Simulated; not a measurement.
# Calculations on BPH₅OCl

## 1. Relaxation

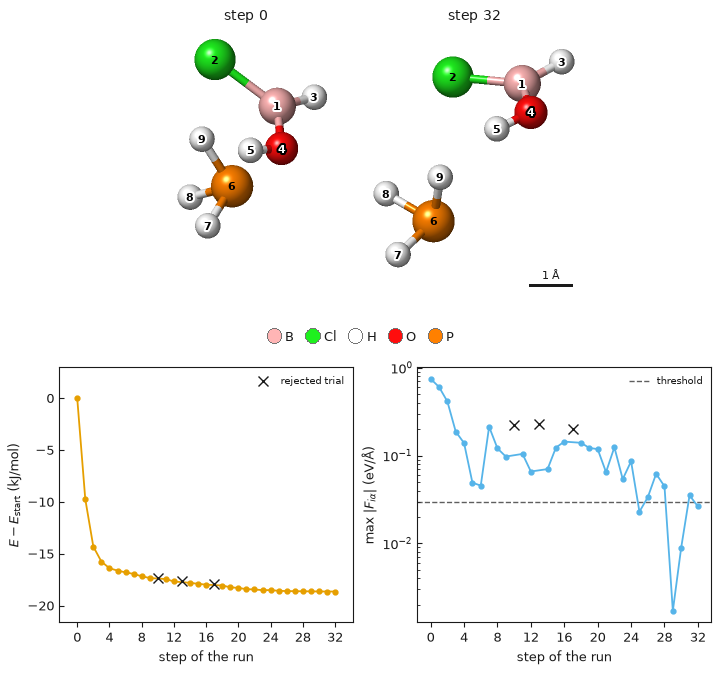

First and last geometry of a relaxation of BPH$_{5}$OCl, with the history of the run. Style: ball-and-stick. Shown from a free direction.

The run was meant to prepare an end point of a later path (reaction) calculation, from a guessed geometry; whether the relaxed structure still is that end point isn't judged here.

The calculation used an electronic-structure code, RKS B3LYP/def2-SVP. Settings: no spin polarisation; force threshold 0.03 eV/Å; at most 50 steps.

What do the curves and the structures tell?

It converged. After 29 accepted moves (32 points after the start) the energy has fallen by 18.6 kJ/mol. Largest force component: 0.75 eV/Å at the start, 0.026 eV/Å at the end. The line search rejected the trial steps at points 10, 13, 17 of the run, counted from 0. The forces were under the threshold at step 25 (counted from 0), but the run went on from there. The largest move after the best rigid fit is that of H7, 1.52 Å. Largest moves by element: H 1.52 Å, P 1.41 Å, O 1.35 Å, B 0.95 Å, Cl 0.48 Å. Among the contacts that change: B1–Cl2 1.834 → 1.783 Å, P6–H9 1.424 → 1.430 Å, B1–H3 1.194 → 1.199 Å. Cost: 48 s on 2 threads of Intel(R) Xeon(R) Platinum 8488C (Sapphire Rapids), on a shared host, peak memory 0.2 GiB.

```
step  E − E(0), kJ/mol  largest force component, eV/Å      note
   0              0.00                         0.7472          
   1             -9.73                         0.6047          
   2            -14.31                         0.4135          
   3            -15.75                         0.1879          
   4            -16.39                         0.1387          
   5            -16.62                         0.0492          
   6            -16.79                         0.0455          
   7            -16.94                         0.2131          
   8            -17.17                         0.1207          
   9            -17.34                         0.0975          
  10            -17.32                         0.2227  rejected
  11            -17.44                         0.1045          
  12            -17.67                         0.0659          
  13            -17.65                         0.2276  rejected
  15            -17.89                         0.1232          
  16            -17.98                         0.1442          
  17            -17.94                         0.2001  rejected
  18            -18.06                         0.1398          
  19            -18.23                         0.1222          
  20            -18.29                         0.1185          
  22            -18.44                         0.1244          
  23            -18.50                         0.0539          
  24            -18.50                         0.0859          
  25            -18.57                         0.0230          
  26            -18.59                         0.0335          
  27            -18.60                         0.0620          
  29            -18.62                         0.0017          
  30            -18.63                         0.0089          
  31            -18.63                         0.0352          
  32            -18.64                         0.0264
```

Limits of the set-up: the start holds two separate molecules, 2.6 Å apart at their closest, whose relative position is a soft coordinate and is computed without a dispersion correction.

## 2. Relaxation

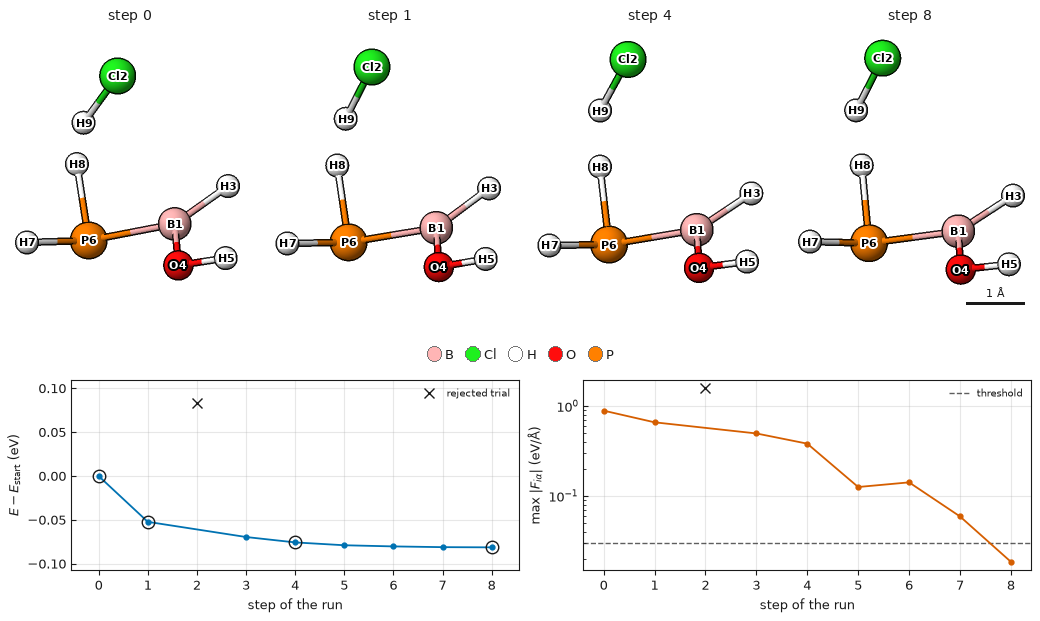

Frames of a relaxation of BPH₅OCl, marked on the history of the run. The picture is a ball-and-stick view, seen from a free direction.

The run was meant to prepare an end point of a later path (reaction) calculation, from a guessed geometry; whether the relaxed structure still is that end point isn't judged here.

Computed with an electronic-structure code, RKS B3LYP/def2-SVP. (no spin polarisation; force threshold 0.03 eV/Å; at most 50 steps)

Describe the path.

The atom that moves furthest after the best rigid fit is Cl2 (0.41 Å). Largest moves by element: Cl 0.41 Å, H 0.29 Å, B 0.15 Å, O 0.09 Å, P 0.05 Å. Near-neighbour distances that change, for instance: Cl2–H9 1.333 → 1.294 Å, B1–P6 1.919 → 1.933 Å. Over 7 accepted moves (8 points after the start) the energy falls by 0.081 eV. The largest force component goes from 0.89 to 0.019 eV/Å. The line search rejected the trial step at point 2 of the run, counted from 0. The run took 16 s on 2 threads of Intel(R) Xeon(R) Platinum 8488C (Sapphire Rapids) (shared host), peak memory 0.19 GiB. From step 0 to 1: Cl2 moves most (0.19 Å), energy −0.052 eV. From step 1 to 4: H9 moves most (0.19 Å), energy −0.023 eV. From step 4 to 8: Cl2 moves most (0.10 Å), energy −0.006 eV.

```
step  E − E(0), eV  largest force component, eV/Å      note
   0        0.0000                         0.8892          
   1       -0.0522                         0.6596          
   2        0.0835                         1.5712  rejected
   3       -0.0695                         0.4959          
   4       -0.0756                         0.3818          
   5       -0.0789                         0.1258          
   6       -0.0802                         0.1417          
   7       -0.0810                         0.0592          
   8       -0.0813                         0.0185
```

Limits of the set-up: the start holds two separate molecules, 2.2 Å apart at their closest, whose relative position is a soft coordinate and is computed without a dispersion correction.

## 3. Path

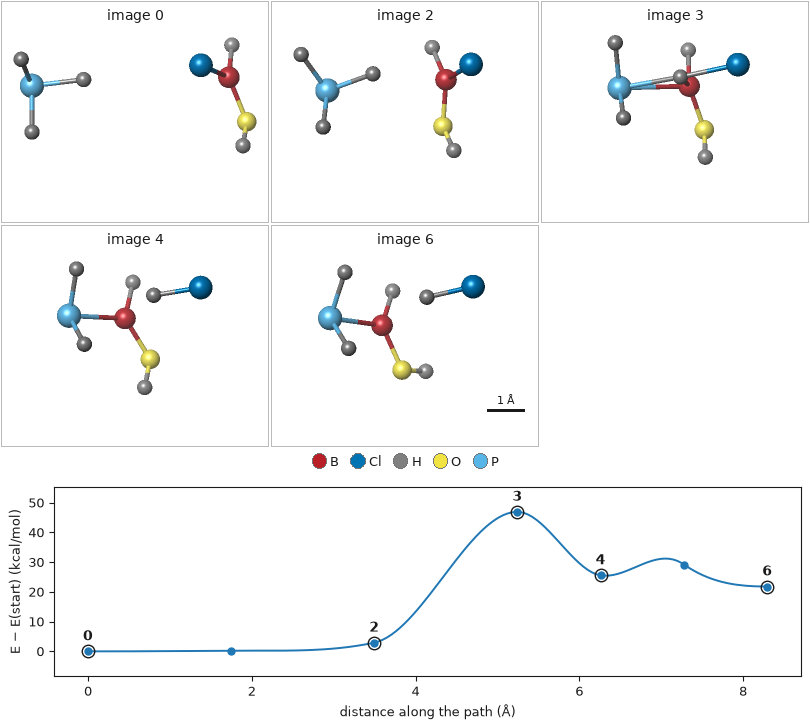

NEB run on BPH$_{5}$OCl, made up at the start of BH2OCl and PH₃. Images are numbered from 0 (start) to 6 (end). A ball-and-stick model, seen at a tilt.

Theory: RKS B3LYP/def2-SVP. Set-up: 5 movable images; climbing image; force threshold 0.05 eV/Å; iteration limit 60; starting path through a guess of the saddle point.

What happens along the path, and what is the barrier?

Answer. The path has more than one stage, and so few images may leave a stage unresolved. Breaking: B–Cl (1.78 → 3.60 Å), H–P (1.43 → 2.93 Å). Forming: B–P (5.48 → 1.93 Å), Cl–H (3.25 → 1.29 Å). The energy climbs by 46.9 kcal/mol to image 3 and then falls by 25.1 kcal/mol, so the end point sits at +21.8 kcal/mol. The profile has 2 maxima (images 3, 5) with a dip at image 4 (+25.6 kcal/mol), so the process runs in steps. The band converged in 32 iterations. The largest component of the band force went from 9.3 to 0.033 eV/Å. The climbing image converged on the top of the path. Its vibrational analysis gives one imaginary mode (817i cm⁻¹), as a transition state must have.

Limits of the set-up: the start holds two separate molecules, 3.3 Å apart at their closest, whose relative position is a soft coordinate and is computed without a dispersion correction.

The run took 3.8 min on 2 threads of Intel(R) Xeon(R) Platinum 8488C (Sapphire Rapids) (shared host), peak memory 0.2 GiB.
